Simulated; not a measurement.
Al3GaO6

```
CELL_PARAMETERS angstrom
-2.43531 4.21808 0.00000
4.87061 0.00000 0.00000
0.00000 0.00000 -13.24492
ATOMIC_POSITIONS crystal
Al 0.33333 0.66667 0.81313
Al 0.66667 0.33333 0.47980
Al 0.00000 0.00000 0.14646
Al 0.66667 0.33333 0.68530
Al 0.00000 0.00000 0.35197
Al 0.33333 0.66667 0.01864
Al 0.66667 0.33333 0.98441
Al 0.00000 0.00000 0.65108
Al 0.33333 0.66667 0.31775
Ga 0.00000 0.00000 0.85858
Ga 0.33333 0.66667 0.52524
Ga 0.66667 0.33333 0.19191
O 0.02608 0.65109 0.91683
O 0.35942 0.31776 0.58350
O 0.69275 0.98442 0.25017
O 0.68652 0.69070 0.74714
O 0.01985 0.35737 0.41380
O 0.35319 0.02403 0.08047
O 0.62501 0.97392 0.91683
O 0.95834 0.64058 0.58350
O 0.29167 0.30725 0.25017
O 0.34891 0.37499 0.91683
O 0.68224 0.04166 0.58350
O 0.01558 0.70833 0.25017
O 0.00418 0.31348 0.74714
O 0.33751 0.98015 0.41380
O 0.67085 0.64681 0.08047
O 0.30930 0.99582 0.74714
O 0.64263 0.66249 0.41380
O 0.97597 0.32915 0.08047
```

Space group R3; a cell that goes back to a database of computed crystals (as listed there, or changed since), not necessarily the ambient phase; started from the corundum host prototype, which need not be the ambient phase.

All numbers below come from DFT, PBE, plane waves, PAW.

Question: What can the converged valence pseudo-density and electron localisation function tell about the bonding?

Answer: Al–O (1.88 Å): the density is about 0.62 e/Å³ at the midpoint; the ELF peaks at about 0.85 in the valence shell of O, 0.7 Å from its nucleus, and is about 0.80 at the midpoint.
Ga–O (1.93 Å): the density is about 0.7 e/Å³ at the midpoint; the ELF peaks at about 0.80 in the valence shell of O, 0.6 Å from its nucleus, and is about 0.35 at the midpoint.
Al–O (2.00 Å): the density is about 0.48 e/Å³ at the midpoint; the ELF peaks at about 0.85 in the valence shell of O, 0.7 Å from its nucleus, and is about 0.75 at the midpoint.
Ga–O (2.12 Å): ρ is about 0.46 e/Å³ halfway; the ELF peaks at about 0.85 in the valence shell of O, 0.6 Å from its nucleus, and is about 0.25 at the midpoint (no shared electron pair shows on this line).

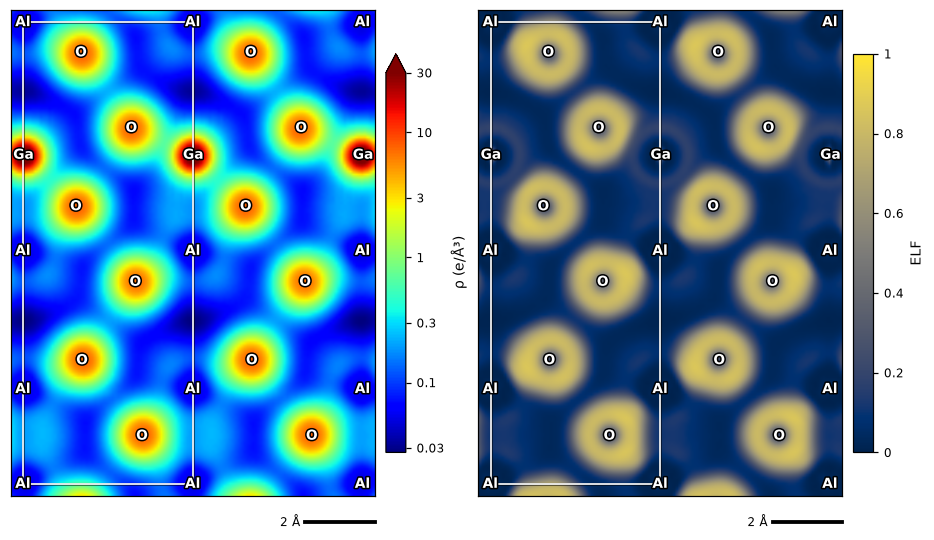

Computed valence pseudo-density and electron localisation function on the (100) plane of the conventional cell, in this order. 

Core electrons are frozen (PAW), and the valence fields are smoothed inside the atomic spheres.

Timing: the PBE relaxation behind this (10 atoms in its input) needed 59 s of wall time on 2 threads of AMD EPYC 7R13 (Zen 3), with a peak memory of 0.56 GiB. The command was `dft run input.yaml --threads 2 --pin off --max-ram 29491MiB --backend cpu --events-out ev --progress --plain --runs-dir out`. The machine was shared with other jobs. The program was a development build.
